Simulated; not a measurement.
# The complex V_N-V_Al in AlN (F-43m) at charge +2, part 3 of 3

Wanted: the geometry of V_N-V_Al at charge +2 in AlN (F-43m), and the states that it brings. We take a cell of 54 host atoms with 1 N and 1 Al taken out.

Plane-wave PAW DFT, r2SCAN, HSE06 and PBE0; relaxation and single points of a defect supercell at fixed charge in a uniform background.

So far. Step 4 (Levels and charges at this geometry): Under HSE06 at the first k-point of a 2×2×2 shifted mesh, the highest filled state is spin down, spread over 6 of 52 atoms, and the lowest empty one, 1.65 eV above it, is spin down, spread over 5 of 52 atoms.

## Step 4: Levels and charges at this geometry (continued)

Level of this step: plane-wave PAW DFT, HSE06; single point of a supercell at fixed charge in a uniform background; PAW set soft_1.

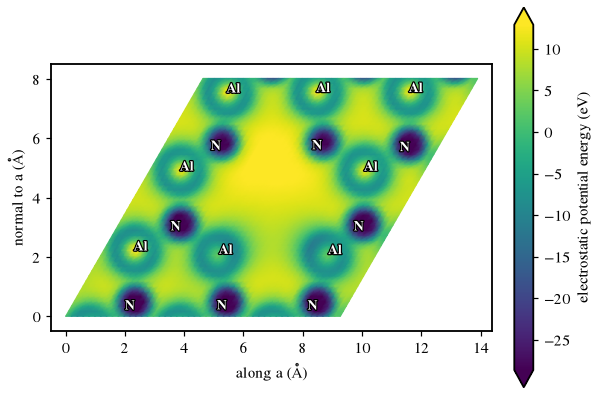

Electrostatic potential energy in the ac plane at fractional y = 0.375, through the centre, with atoms of Al and N within 0.45 Å of it. With pseudopotentials it is smooth inside the atoms' cores, unlike the true potential.

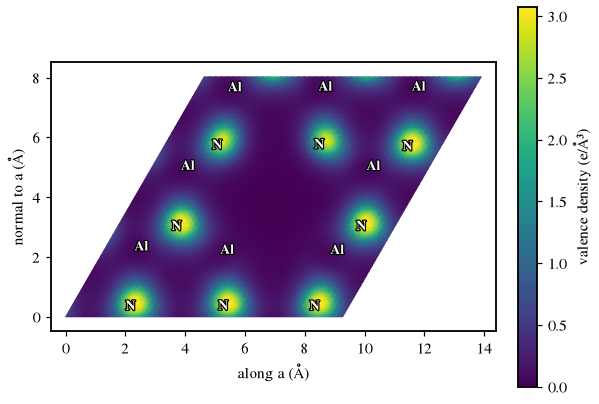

Valence density in the ac plane at fractional y = 0.375, through the centre, with atoms of Al and N within 0.45 Å of it. It is the smooth field of the valence electrons, not physical close to the nuclei.

## Step 5: Single point on the relaxed structure, PBE0

PBE0 on the same structure is run to see how far the result rests on the functional.

The input, qp2_M2.hyb2/input.yaml:

```yaml
crystal:
  checkpoint: "../qp2_M2.hrelax.run"
  host: checkpoint
total_charge: 2
basis:
  ecutwfc: 420
  xc_grid: 2
hamiltonian:
  xc: pbe0
  pseudopotentials: { kind: paw, paw: { folder: soft_1 } }
kpoints:
  mp_grid: { grid: [2, 2, 2], shift: [0.5, 0.5, 0.5] }
magnetization:
  spin_polarized: true
  initial_magnetization: 2
  spin_locking: { lock_magnetization: hard }
scf:
  occupations: { method: fixed }
  max_iter: 100
output:
  forces: true
  charged_corrections:
    epsilon: 4.64
    static_epsilon: 8.51
    defect_position: [0.375, 0.375, 0.541667]
  eigenvalues: true
checkpoint:
  read: "../qp2_M2.hrelax.run"
  write: "../qp2_M2.hyb2.run"
  compress: false
  write_wavefunctions: false
  write_every: 100000
```

On the command line:

```sh
> dft run input.yaml --threads 8 --pin off --max-ram 18841MiB --backend cpu --events-out ev --progress --plain --runs-dir out
```

Numbers of over 12 decimals in the logs are rounded to 6 here.

Output:

```text
[...]
Warning: checkpoint.read: hamiltonian.xc differs: saved hse06, current pbe0; the SCF iterates under this deck's functional from the saved state
Warning: checkpoint.read: where the exact-exchange loop starts from the saved orbitals it accepts no state on its first cycle, because this run solves another Hamiltonian than the state is shown to have been converged in: a small first step does not show that [...]
[...]
Crystal: 52 atoms, lattice volume = 563.102 Å³
Basis set: ecut = 420 eV, 10969 PW (Γ), exchange–correlation on 128×128×128 points (8 copies of the dense FFT grid, shifted against one another)
Bands: 156, of which v1, the nominal top of the filled ones, is band 103 counted from 1 (102 counted from 0)
Symmetry: 1 space group operations
[...]
k-points: 4 of 8 (time reversal used)
[...]
Frozen-core exchange: fock
[...]
atom   2  N     -0.05999158    -0.06019195    -0.03747839
  [... 7 atoms left out ...]
  atom  10  N      0.03916315    -0.05816823    -0.07332297
  [... 1 atom left out ...]
  atom  12  N     -0.13101400     0.12055184     0.00372189
  [... 3 atoms left out ...]
  atom  16  N     -0.00962420    -0.03695946    -0.07857822
  [... 5 atoms left out ...]
  atom  22  N     -0.05785098     0.03892518    -0.07354348
  [... 1 atom left out ...]
  atom  24  N      0.12090643    -0.13100614     0.00373339
  [... 2 atoms left out ...]
  atom  27  Al     0.07363276     0.07391072     0.08381541
  atom  28  N     -0.13748795    -0.13773662    -0.19997875
  [... 2 atoms left out ...]
  atom  31  Al     0.00994382     0.11215407    -0.00820032
  atom  32  N     -0.01698406    -0.03651244    -0.01716350
  [... 10 atoms left out ...]
  atom  43  Al     0.11226389     0.01045701    -0.00852933
  [... 9 atoms left out ...]
  max |Σ_I F_I| component: 3.50e-4 eV/Å
[...]
E_corr1          = +2.170906  (monopole, q²α_M/2εL)
[...]
--- Band table (eV; the first three rows and the last of 8) ---
[...]
[... further k-points left out ...]
[key lines of the parts left out:]
Magnetization: 2.0000 μB (104.0000 up, 102.0000 down)
Free energy (F): -24054.491345 eV
Fermi energy:    6.571370 (↑ 5.226667, ↓ 6.571370) eV
```

The job ended after 5.4 min (8 threads of Arm Neoverse V2, shared host; peak memory 7.8 GiB; 41 min of CPU time).

Under PBE0 at a 2×2×2 shifted mesh the largest force component on this structure is 0.20 eV/Å, so it isn't at rest in these settings. Filled and empty levels lie 1.48 eV apart.

The largest moments in the atoms' spheres: N28 0.46, N12 0.43, N24 0.43, N46 0.05, N34 0.05, N52 0.04 μB.

## Step 6: Summary of results

| Item | Value |
| --- | --- |
| charge | +2 |
| total moment | 2.00 μB, locked in the input |
| energy gained in the first finished relaxation of this state as set up | 3.41 eV, from the randomly displaced start |
| largest displacement from the ideal sites (HSE06) | 0.36 Å, counted against the far atoms |
| atoms nearest to the centre (HSE06) | N 2.54, N 2.54, N 2.59, Al 2.71, Al 2.71, Al 2.72 Å |
| highest filled state at the first k-point | spin down, spread over 6 of 52 atoms |
| lowest empty state at the first k-point | 1.65 eV above it, spin down, spread over 5 of 52 atoms |
| largest moment in an atom's sphere | 0.45 μB on N28, 2.6 Å from the centre; 2 others come within a tenth of that |
| largest moment in an atom's sphere | 0.46 μB on N28, 2.6 Å from the centre; 2 others come within a tenth of that |

In words: At charge +2 the cell relaxes by 3.41 eV from its start (a figure that depends in part on that start) in its first finished relaxation; after the last one (HSE06) atoms stand up to 0.36 Å from the ideal sites; at the first k-point the highest filled state is spread over 6 of 52 atoms and the lowest empty one lies 1.65 eV above it. The energy fell by 3.407 eV from the randomly displaced start; against the sites as typed, Al27 ends farthest off, by 0.35 Å, once the mean shift is taken out. Under HSE06, first to last step the energy falls by 0.003 eV; the largest move, 0.011 Å, is that of Al31 and 1 other atom alike. Under HSE06 at a 2×2×2 shifted mesh the largest force component on this structure is 0.18 eV/Å, so it isn't at rest in these settings. What this leaves open: the structures are those of HSE06; force components of up to 0.20 eV/Å remain in a run at the final settings.

[Logs are printed without paths, hosts, clocks, repeated set-up lines and the standing remarks that a program may print on its own settings, such as how far it seeks lower states.]

[Hosts, paths, dates, database ids (printed as entryN), source tags and the programs' standing remarks are cut or masked in the printed files.]

[A defect's name tells the site on which it was built; relaxed atoms can leave that site.]

[For some hosts the program warned that the k-mesh of the response run may be too coarse for force constants and the static dielectric constant; such warnings are not shown here.]
